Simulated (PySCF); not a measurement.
# C2H7N+ (doublet): open-shell or spin-flip excitations

Wanted: open-shell or spin-flip excitations for C2H7N+ (doublet) (`C[NH+]C`).

Computed with PySCF 2.14.0 and routines of our own; the level stands in each step. Atoms count from 0.

## 1. The system as given

10 atoms, charge 1, multiplicity 2; geometry from: GFN2-xTB.

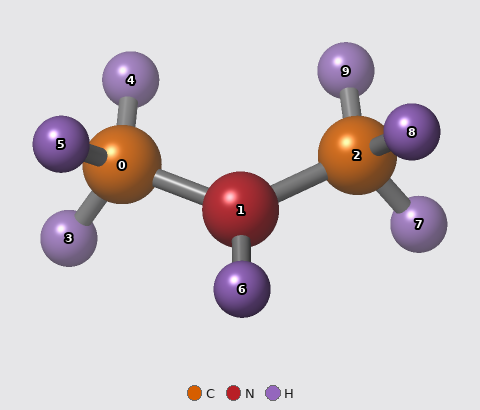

The starting geometry (carbon orange, nitrogen red, hydrogen purple).

## 2. Open-shell or spin-flip excitations: unrestricted TDA PBE0/def2-SVPD

Job settings and geometry (Å):

```
{"job": {"kind": "uabs", "xc": "PBE0", "basis": "def2-SVPD", "nstates": 10, "tda": true}, "charge": 1, "multiplicity": 2}
C      1.221649     0.224252     0.131104
N      0.042871    -0.303929    -0.399001
C     -1.243267    -0.053485     0.083448
H      1.916996    -0.579881     0.421528
H      1.025316     0.868609     0.987338
H      1.782794     0.783163    -0.635416
H      0.127484    -0.923240    -1.200728
H     -1.747697    -0.992373     0.364676
H     -1.887610     0.356185    -0.710905
H     -1.229654     0.625353     0.935427
```

Level: unrestricted TDA PBE0/def2-SVPD, vertical, gas phase, core orbitals frozen in the response.

On the command line:

```sh
$ OMP_NUM_THREADS=1 python excited_run.py task.json out
```

This one command runs all jobs of the session in turn.

The program printed:

```text
coarse grid: 7576 points
cycle   1  E = -134.5722987846  dE =  4.693e-01  |g| = 2.081e-01  |ddm| = 2.603e+00
cycle   2  E = -134.5649170952  dE =  7.382e-03  |g| = 2.647e-01  |ddm| = 4.693e-01
cycle   3  E = -134.5959202970  dE = -3.100e-02  |g| = 2.720e-02  |ddm| = 2.137e-01
cycle   4  E = -134.5963625963  dE = -4.423e-04  |g| = 8.552e-03  |ddm| = 4.008e-02
cycle   5  E = -134.5964218984  dE = -5.930e-05  |g| = 3.268e-03  |ddm| = 1.809e-02
cycle   6  E = -134.5964305483  dE = -8.650e-06  |g| = 1.191e-03  |ddm| = 7.177e-03
final grid: 71016 points
cycle   7  E = -134.6104039227  dE = -1.891e-05  |g| = 4.883e-03  |ddm| = 3.172e-02
cycle   8  E = -134.6104033501  dE =  5.726e-07  |g| = 5.058e-03  |ddm| = 1.034e-02
cycle   9  E = -134.6104161811  dE = -1.283e-05  |g| = 4.690e-04  |ddm| = 5.233e-03
cycle  10  E = -134.6104162767  dE = -9.558e-08  |g| = 1.145e-04  |ddm| = 4.501e-04
cycle  11  E = -134.6104162842  dE = -7.503e-09  |g| = 3.014e-05  |ddm| = 1.648e-04
cycle  12  E = -134.6104162851  dE = -8.984e-10  |g| = 7.645e-06  |ddm| = 7.773e-05
converged SCF energy = -134.6104162851

Static polarisability (au): isotropic 32.534, principal 25.871 28.215 43.515

<S^2> of the reference = 0.7552 (exact 0.7500)

Excitations
state   eV       nm        f      <S^2>   main configurations
  1   5.1502    240.7   0.00000   0.766   H-1b->Lb 0.98
  2   5.1774    239.5   0.00191   0.762   H-2b->Lb 0.98
  3   5.7310    216.3   0.22508   0.770   Hb->Lb 0.97
  4   7.1130    174.3   0.01421   0.765   H-3b->Lb 0.96
  5   7.3025    169.8   0.00000   0.761   H-4b->Lb 0.98
  6   8.3519    148.5   0.00502   0.808   Ha->La 0.97
  7   8.8485    140.1   0.01188   0.767   H-5b->Lb 0.94
  8   9.7174    127.6   0.02959   0.840   Ha->L+1a 0.96
  9  10.1044    122.7   0.00723   0.840   Ha->L+3a 0.97
 10  10.1878    121.7   0.00000   0.951   Ha->L+2a 0.94
```

Run time: 17 s. Hardware: 1 thread of Arm Neoverse V1, shared host; peak memory 0.49 GiB.

From this job:

```tsv
quantity	value
⟨S²⟩	0.755
```

Löwdin spin populations:

```tsv
atom	value (e)
C0	0.06
N1	0.67
C2	0.06
H3	0.05
H4	0.00
H5	0.05
H6	0.01
H7	0.05
H8	0.05
H9	0.00
```

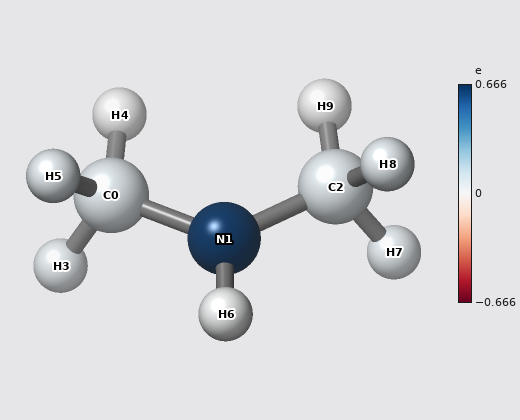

Löwdin spin populations, as colours on the atoms.

With diffuse functions Löwdin's scheme smears the spin, so small populations can have the wrong sign.

## 3. Open-shell or spin-flip excitations: unrestricted TDA PBE0/def2-SVPD in methanol

Settings changed since step 2:

```diff
@@ -1,2 +1,2 @@
-{"job": {"kind": "uabs", "xc": "PBE0", "basis": "def2-SVPD", "nstates": 10, "tda": true}, "charge": 1, "multiplicity": 2}
+{"job": {"kind": "uabs", "xc": "PBE0", "basis": "def2-SVPD", "nstates": 10, "tda": true, "solvent": "methanol", "pol": false}, "charge": 1, "multiplicity": 2}
 C      1.221649     0.224252     0.131104
```

With the program's defaults for keys left out, this is: unrestricted TDA PBE0/def2-SVPD, vertical, IEF-PCM methanol (non-equilibrium linear response), core orbitals frozen in the response.

The program printed:

```text
coarse grid: 7576 points
cycle   1  E = -134.6773107583  dE =  3.646e-01  |g| = 1.940e-01  |ddm| = 2.602e+00
cycle   2  E = -134.6738869507  dE =  3.424e-03  |g| = 2.329e-01  |ddm| = 4.624e-01
cycle   3  E = -134.6973985800  dE = -2.351e-02  |g| = 2.518e-02  |ddm| = 1.896e-01
cycle   4  E = -134.6978331903  dE = -4.346e-04  |g| = 6.703e-03  |ddm| = 3.684e-02
cycle   5  E = -134.6978773554  dE = -4.417e-05  |g| = 2.816e-03  |ddm| = 1.452e-02
cycle   6  E = -134.6978830438  dE = -5.688e-06  |g| = 9.505e-04  |ddm| = 5.287e-03
final grid: 71016 points
cycle   7  E = -134.7118612778  dE = -1.950e-05  |g| = 4.644e-03  |ddm| = 3.200e-02
cycle   8  E = -134.7118615234  dE = -2.456e-07  |g| = 4.654e-03  |ddm| = 1.024e-02
cycle   9  E = -134.7118724078  dE = -1.088e-05  |g| = 3.499e-04  |ddm| = 4.983e-03
cycle  10  E = -134.7118724598  dE = -5.202e-08  |g| = 1.156e-04  |ddm| = 3.696e-04
cycle  11  E = -134.7118724668  dE = -6.959e-09  |g| = 2.438e-05  |ddm| = 1.483e-04
cycle  12  E = -134.7118724674  dE = -6.346e-10  |g| = 5.764e-06  |ddm| = 6.391e-05
converged SCF energy = -134.7118724674

<S^2> of the reference = 0.7553 (exact 0.7500)

Excitations
state   eV       nm        f      <S^2>   main configurations
  1   5.2414    236.5   0.00218   0.763   H-2b->Lb 0.98
  2   5.2993    234.0   0.00000   0.767   Hb->Lb 0.91, H-1b->Lb 0.08
  3   5.7699    214.9   0.24406   0.771   H-1b->Lb 0.90, Hb->Lb 0.08
  4   7.1487    173.4   0.01510   0.767   H-3b->Lb 0.96
  5   7.4046    167.4   0.00000   0.761   H-4b->Lb 0.97
  6   8.2800    149.7   0.01746   0.830   Ha->La 0.94
  7   8.8755    139.7   0.01425   0.768   H-5b->Lb 0.94
  8   9.2530    134.0   0.02203   0.825   Ha->L+1a 0.92
  9   9.4577    131.1   0.00000   0.901   Ha->L+2a 0.96
 10   9.8457    125.9   0.00454   0.841   Ha->L+3a 0.96
```

Wall time 11 s (1 thread of Arm Neoverse V1, shared host); peak memory 0.52 GiB.

From this job:

```tsv
quantity	value
⟨S²⟩	0.755
```

## 4. Open-shell or spin-flip excitations: unrestricted TDDFT SCAN/def2-SVPD

Settings changed since step 3:

```diff
@@ -1,2 +1,2 @@
-{"job": {"kind": "uabs", "xc": "PBE0", "basis": "def2-SVPD", "nstates": 10, "tda": true, "solvent": "methanol", "pol": false}, "charge": 1, "multiplicity": 2}
+{"job": {"kind": "uabs", "xc": "SCAN", "basis": "def2-SVPD", "nstates": 15, "tda": false, "grid": 1}, "charge": 1, "multiplicity": 2}
 C      1.221649     0.224252     0.131104
```

Method: unrestricted TDDFT SCAN/def2-SVPD, vertical, gas phase, core orbitals frozen in the response.

The program printed:

```text
final grid: 32784 points
cycle   1  E = -134.6933485888  dE =  3.579e-01  |g| = 2.060e-01  |ddm| = 2.701e+00
cycle   2  E = -134.6701413010  dE =  2.321e-02  |g| = 3.148e-01  |ddm| = 5.717e-01
cycle   3  E = -134.7149476350  dE = -4.481e-02  |g| = 4.068e-02  |ddm| = 2.543e-01
cycle   4  E = -134.7155398345  dE = -5.922e-04  |g| = 1.917e-02  |ddm| = 5.192e-02
cycle   5  E = -134.7157224653  dE = -1.826e-04  |g| = 5.398e-03  |ddm| = 2.896e-02
cycle   6  E = -134.7157399391  dE = -1.747e-05  |g| = 9.236e-04  |ddm| = 8.802e-03
cycle   7  E = -134.7157407532  dE = -8.141e-07  |g| = 3.131e-04  |ddm| = 2.203e-03
cycle   8  E = -134.7157408251  dE = -7.184e-08  |g| = 1.144e-04  |ddm| = 8.661e-04
cycle   9  E = -134.7157408340  dE = -8.931e-09  |g| = 3.493e-05  |ddm| = 2.682e-04
cycle  10  E = -134.7157408345  dE = -4.798e-10  |g| = 2.009e-05  |ddm| = 5.712e-05
converged SCF energy = -134.7157408345

Static polarisability (au): isotropic 32.731, principal 26.018 28.446 43.727

<S^2> of the reference = 0.7558 (exact 0.7500)

Excitations
state   eV       nm        f      <S^2>   main configurations
  1   5.0238    246.8   0.00003   0.767   Hb->Lb 0.97
  2   5.1986    238.5   0.00161   0.764   H-2b->Lb 0.97
  3   5.6442    219.7   0.17885   0.771   H-1b->Lb 0.99
  4   6.9450    178.5   0.01149   0.764   H-3b->Lb 0.97
  5   7.3351    169.0   0.00004   0.768   H-4b->Lb 0.98
  6   8.6994    142.5   0.00418   0.817   Ha->La 0.97
  7   8.8705    139.8   0.01167   0.770   H-5b->Lb 0.95
  8  10.0124    123.8   0.03219   0.839   Ha->L+1a 0.95
  9  10.2650    120.8   0.00234   0.835   Ha->L+2a 0.96
 10  10.5030    118.0   0.00002   0.990   Ha->L+3a 0.89
 11  10.5913    117.1   0.00104   0.993   Ha->L+4a 0.90
 12  11.1086    111.6   0.02060   2.474   Hb->L+1b 0.37, H-1a->La 0.35, Ha->L+6a 0.09
 13  11.2397    110.3   0.00005   2.699   H-2a->La 0.53, H-2b->L+1b 0.41
 14  11.3199    109.5   0.00023   1.936   H-1b->L+1b 0.44, Ha->L+5a 0.30, H-3a->La 0.12
 15  11.4306    108.5   0.03248   1.517   Ha->L+6a 0.34, H-1a->La 0.27, Ha->L+7a 0.17
```

It took 23 s on 1 thread of Arm Neoverse V1, shared host; peak memory 0.32 GiB.

In short:

```tsv
quantity	value
⟨S²⟩	0.756
```

## 5. Outcome

```
                                                                                                   quantity                        value
            lowest and brightest state of nearly pure spin, of 10 (step 2, unrestricted TDA PBE0/def2-SVPD)  5.15 eV; 5.73 eV, f = 0.225
lowest and brightest state of nearly pure spin, of 10 (step 3, unrestricted TDA PBE0/def2-SVPD in methanol)  5.24 eV; 5.77 eV, f = 0.244
          lowest and brightest state of nearly pure spin, of 15 (step 4, unrestricted TDDFT SCAN/def2-SVPD)  5.02 eV; 5.64 eV, f = 0.179
```

In words: States whose ⟨S²⟩ lies well above the reference's are mixtures of spin states, an artefact of the unrestricted response, and are left out of the summary. The lowest state of nearly pure spin runs from 5.02 to 5.24 eV over the runs.
